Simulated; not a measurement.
## Nudged elastic band of GaNH₆O₃ (part 2 of 2)

Continued. System: GaNH₆O₃. Method: RKS PBE-D4/def2-SVP. It belongs to a series of runs on one base structure; here: band between the two ends.

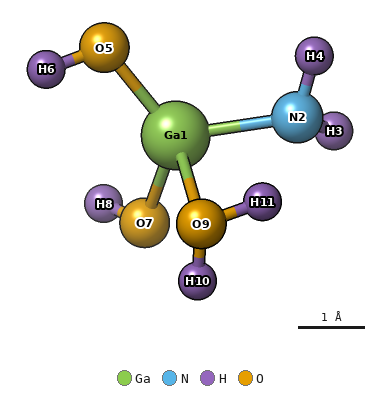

*The structure as given in the input (ball-and-stick view, seen at a tilt; atoms are numbered from 1 in the order of the input). Sticks mark near contacts.*

The last band as extended XYZ, continued:
```
11
Properties=species:S:1:pos:R:3:forces:R:3 image=6 energy=-60081.26543
Ga   -0.1862    0.3598    0.0947   -0.0019   0.0025   0.0237
N    -0.0432    0.1667    2.1847   -0.0003  -0.0040   0.0036
H    -0.8276   -0.3062    2.6502    0.0051  -0.0173  -0.0090
H     0.8455   -0.2361    2.5078    0.0054  -0.0271  -0.0199
O     1.3643   -0.5036   -0.3405   -0.0146   0.0065   0.0030
H     1.7277   -0.1504   -1.1723    0.0116   0.0122   0.0188
O    -1.8041   -0.3532   -0.3616    0.0019  -0.0015   0.0149
H    -1.6714   -1.1941   -0.8353   -0.0046  -0.0011   0.0123
O    -0.1770    2.1897    0.2570   -0.0163   0.0170  -0.0307
H    -1.0011    2.5576   -0.1084    0.0087   0.0240  -0.0490
H    -0.0662    1.1713    2.4199    0.0049  -0.0112   0.0321
11
Properties=species:S:1:pos:R:3:forces:R:3 image=7 energy=-60081.28521
Ga   -0.2140    0.3955    0.1057   -0.0024   0.0025   0.0030
N    -0.0309    0.1614    2.1850    0.0116  -0.0025   0.0023
H    -0.8139   -0.3470    2.6145   -0.0006  -0.0065  -0.0034
H     0.8543   -0.3064    2.4208   -0.0075  -0.0032  -0.0077
O     1.3194   -0.5037   -0.3283   -0.0082   0.0008   0.0040
H     1.7547   -0.0894   -1.0944    0.0060   0.0094   0.0089
O    -1.8357   -0.3643   -0.2585    0.0019  -0.0049   0.0083
H    -1.7052   -1.1787   -0.7772   -0.0041   0.0036   0.0056
O    -0.1827    2.2254    0.1602   -0.0054   0.0065  -0.0108
H    -0.9721    2.5849   -0.2823    0.0052   0.0049  -0.0182
H    -0.0131    1.1239    2.5507    0.0036  -0.0106   0.0079
11
Properties=species:S:1:pos:R:3:forces:R:3 image=8 energy=-60081.29078
Ga   -0.2262    0.4025    0.1086    0.0003  -0.0002  -0.0003
N    -0.0185    0.1649    2.1858   -0.0001  -0.0002   0.0001
H    -0.8182   -0.3567    2.5677   -0.0002   0.0004  -0.0009
H     0.8493   -0.3509    2.3830   -0.0004   0.0000   0.0009
O     1.2800   -0.5127   -0.3825   -0.0002  -0.0002  -0.0007
H     1.8204    0.0309   -0.9831    0.0008   0.0011  -0.0002
O    -1.8457   -0.4192   -0.1081    0.0005   0.0001   0.0030
H    -1.7633   -1.1458   -0.7515   -0.0008   0.0000  -0.0013
O    -0.1823    2.2303    0.0589    0.0006  -0.0006  -0.0002
H    -0.9625    2.5685   -0.4158   -0.0001  -0.0002  -0.0004
H     0.0278    1.0898    2.6332   -0.0004  -0.0002   0.0001
```

The run was set up as follows.

The input:
```yaml
crystal:
  periodic: [false, false, false]
  atoms:
    - { symbol: Ga, position_ang: [-0.031241, -0.046163, 0.366421] }
    - { symbol: "N", position_ang: [-0.032316, 0.101515, 2.259264] }
    - { symbol: H, position_ang: [-0.804447, -0.386762, 2.727623] }
    - { symbol: H, position_ang: [0.83999, -0.19364, 2.714095] }
    - { symbol: O, position_ang: [1.525866, -0.540148, -0.418525] }
    - { symbol: H, position_ang: [1.556397, -0.249251, -1.34793] }
    - { symbol: O, position_ang: [-1.67363, -0.179487, -0.416388] }
    - { symbol: H, position_ang: [-1.742599, -0.94745, -1.009747] }
    - { symbol: O, position_ang: [-0.17104, 2.083341, 0.565569] }
    - { symbol: H, position_ang: [-1.100414, 2.266013, 0.315163] }
    - { symbol: H, position_ang: [-0.205768, 1.793634, 1.540653] }
basis:
  gaussian: { orbitals: def2-SVP }
hamiltonian:
  xc: pbe
  dispersion: d4
neb:
  order_check: false
  images: 7
  f_tol: 0.05
  max_iterations: 60
  final_atoms:
    - { symbol: Ga, position_ang: [-0.22624684, 0.40252202, 0.10862285] }
    - { symbol: "N", position_ang: [-0.01848816, 0.1648659, 2.18576141] }
    - { symbol: H, position_ang: [-0.81819103, -0.35674314, 2.56771194] }
    - { symbol: H, position_ang: [0.84931221, -0.35087055, 2.3829713] }
    - { symbol: O, position_ang: [1.28004638, -0.51272234, -0.38245435] }
    - { symbol: H, position_ang: [1.82042904, 0.03092827, -0.98310118] }
    - { symbol: O, position_ang: [-1.84570773, -0.41917748, -0.10812762] }
    - { symbol: H, position_ang: [-1.76328562, -1.14575587, -0.75148058] }
    - { symbol: O, position_ang: [-0.18229766, 2.23026909, 0.05889898] }
    - { symbol: H, position_ang: [-0.96254436, 2.56847249, -0.4157798] }
    - { symbol: H, position_ang: [0.02777178, 1.0898136, 2.63317505] }
  initial_path:
    images:
      - { positions_ang: [[-0.031241, -0.046163, 0.366421], [-0.032316, 0.101515, 2.259264], [-0.804447, -0.386762, 2.727623], [0.83999, -0.19364, 2.714095], [1.525866, -0.540148, -0.418525], [1.556397, -0.249251, -1.34793], [-1.67363, -0.179487, -0.416388], [-1.742599, -0.94745, -1.009747], [-0.17104, 2.083341, 0.565569], [-1.100414, 2.266013, 0.315163], [-0.205768, 1.793634, 1.540653]] }
      - { positions_ang: [[-0.02269819, -0.03376277, 0.27456839], [-0.02386962, 0.07512259, 2.26419744], [-0.82179068, -0.36097833, 2.74759756], [0.84901291, -0.07722133, 2.73818835], [1.53278955, -0.40062636, -0.53763209], [1.63246066, -0.41973434, -1.27414163], [-1.64186073, -0.13591036, -0.53654488], [-1.81946333, -0.92467211, -0.93021875], [-0.19666764, 2.05384517, 0.59024785], [-1.12890165, 2.26559734, 0.349063], [-0.19821328, 1.65994249, 1.61087275]] }
      - { positions_ang: [[-0.01415538, -0.02136254, 0.18271578], [-0.01542325, 0.04873019, 2.26913089], [-0.83913437, -0.33519466, 2.76757211], [0.85803581, 0.03919735, 2.76228169], [1.5397131, -0.26110471, -0.65673918], [1.70852433, -0.59021767, -1.20035325], [-1.61009145, -0.09233372, -0.65670175], [-1.89632766, -0.90189423, -0.85069051], [-0.22229529, 2.02434935, 0.61492671], [-1.15738929, 2.26518167, 0.38296301], [-0.19065856, 1.52625098, 1.68109251]] }
      - { positions_ang: [[-0.00561257, -0.00896231, 0.09086316], [-0.00697687, 0.02233778, 2.27406433], [-0.85647805, -0.30941099, 2.78754667], [0.86705872, 0.15561602, 2.78637504], [1.54663666, -0.12158307, -0.77584626], [1.78458799, -0.76070101, -1.12656488], [-1.57832218, -0.04875707, -0.77685863], [-1.97319199, -0.87911634, -0.77116226], [-0.24792293, 1.99485352, 0.63960556], [-1.18587694, 2.26476601, 0.41686301], [-0.18310384, 1.39255947, 1.75131226]] }
      - { positions_ang: [[0.00293025, 0.00343792, -0.00098945], [0.0014695, -0.00405463, 2.27899777], [-0.87382174, -0.28362733, 2.80752122], [0.87608163, 0.2720347, 2.81046838], [1.55356021, 0.01793858, -0.89495335], [1.86065165, -0.93118435, -1.0527765], [-1.5465529, -0.00518043, -0.89701551], [-2.05005632, -0.85633846, -0.69163402], [-0.27355058, 1.9653577, 0.66428442], [-1.21436458, 2.26435035, 0.45076301], [-0.17554911, 1.25886795, 1.82153202]] }
      - { positions_ang: [[-0.05436403, 0.10320894, 0.02641363], [-0.00351991, 0.03817551, 2.25568868], [-0.85991406, -0.30190628, 2.7475689], [0.86938927, 0.11630839, 2.70359411], [1.48518175, -0.11472665, -0.7668286], [1.850596, -0.69065619, -1.03535767], [-1.62134161, -0.10867969, -0.69979354], [-1.97836364, -0.92869281, -0.70659566], [-0.25073735, 2.03158554, 0.51293806], [-1.15140953, 2.34038088, 0.23412731], [-0.12471889, 1.21660437, 2.02444278]] }
      - { positions_ang: [[-0.1116583, 0.20297997, 0.0538167], [-0.00850933, 0.08040564, 2.23237959], [-0.84600638, -0.32018523, 2.68761658], [0.86269692, -0.03941793, 2.59671984], [1.41680329, -0.24739188, -0.63870385], [1.84054035, -0.45012804, -1.01793884], [-1.69613032, -0.21217895, -0.50257156], [-1.90667097, -1.00104716, -0.7215573], [-0.22792412, 2.09781339, 0.3615917], [-1.08845447, 2.41641142, 0.01749161], [-0.07388867, 1.17434078, 2.22735354]] }
      - { positions_ang: [[-0.16895257, 0.302751, 0.08121977], [-0.01349875, 0.12263577, 2.2090705], [-0.83209871, -0.33846419, 2.62766426], [0.85600456, -0.19514424, 2.48984557], [1.34842483, -0.38005711, -0.5105791], [1.83048469, -0.20959988, -1.00052001], [-1.77091903, -0.31567822, -0.30534959], [-1.8349783, -1.07340152, -0.73651894], [-0.20511089, 2.16404124, 0.21024534], [-1.02549941, 2.49244195, -0.1991441], [-0.02305844, 1.13207719, 2.4302643]] }
      - { positions_ang: [[-0.22624684, 0.40252202, 0.10862285], [-0.01848816, 0.1648659, 2.18576141], [-0.81819103, -0.35674314, 2.56771194], [0.84931221, -0.35087055, 2.3829713], [1.28004638, -0.51272234, -0.38245435], [1.82042904, 0.03092827, -0.98310118], [-1.84570773, -0.41917748, -0.10812762], [-1.76328562, -1.14575587, -0.75148058], [-0.18229766, 2.23026909, 0.05889898], [-0.96254436, 2.56847249, -0.4157798], [0.02777178, 1.0898136, 2.63317505]] }
```

Run as:
```bash
dft run input.yaml --threads 4 --pin off --max-ram 5120MiB --backend cpu --events-out ev --progress --plain --runs-dir out
```

Key numbers:

```csv
quantity,value
outcome,converged
"highest image above the start",0.074 eV
"highest image above the end",0.634 eV
hardware,"4 threads of Intel Xeon @ 3.00GHz (Skylake/Cascade Lake), 12 GiB of memory available, shared host"
wall time,2.1 min (CPU time 7.6 min)
peak memory,0.21 GiB
```

Remarks:

Whether the highest image is a saddle point, and of what order, was not checked.
